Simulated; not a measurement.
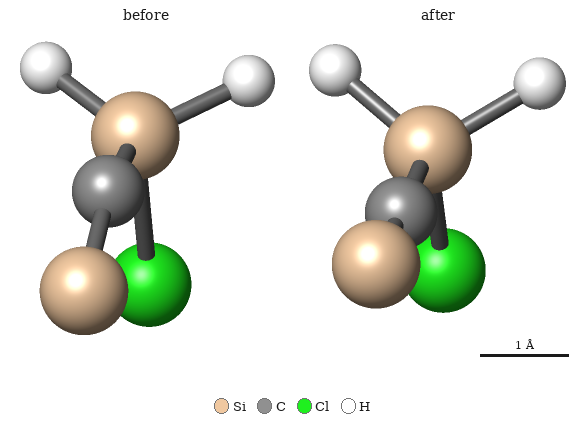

The structure of CH₂ClSi₂ (charge −1) before (left) and after (right) a relaxation, at one scale.

The picture is a ball-and-stick view, seen from a free direction.

Method: RKS PBE0-D4/def2-TZVPD. Set-up: force threshold 0.005 eV/Å; at most 200 steps.

Describe what moved and what it gained.

Answer. The atom that moves furthest after the best rigid fit is a Si atom (0.32 Å). By element the largest moves are Si 0.32 Å, C 0.29 Å, Cl 0.19 Å, H 0.13 Å. Some distances before and after: Cl–Si 2.367 → 2.140 Å, C–Si 1.723 → 1.647 Å, H–Si 1.494 → 1.499 Å. Among the angles between lasting bonds that change: Si–C–Si 159.5° → 176.5°, Cl–Si–H 94.1° → 100.5°, C–Si–H 122.3° → 116.5°. After 8 accepted moves (9 points after the start) the energy has fallen by 37.3 kJ/mol. The largest force component goes from 2.5 to 0.0027 eV/Å. The line search rejected the trial step at point 8 of the run, counted from 0.

Timing: a run of the PBE0-D4/def2-TZVPD relaxation behind this (6 atoms in its input) took 62 s on 2 threads of Arm Neoverse V2. Launch command: `dft run in.yaml --threads 2 --pin off --events-out ev --progress --plain --max-ram 4352MiB`. The host was shared with other jobs. The program was a development build.
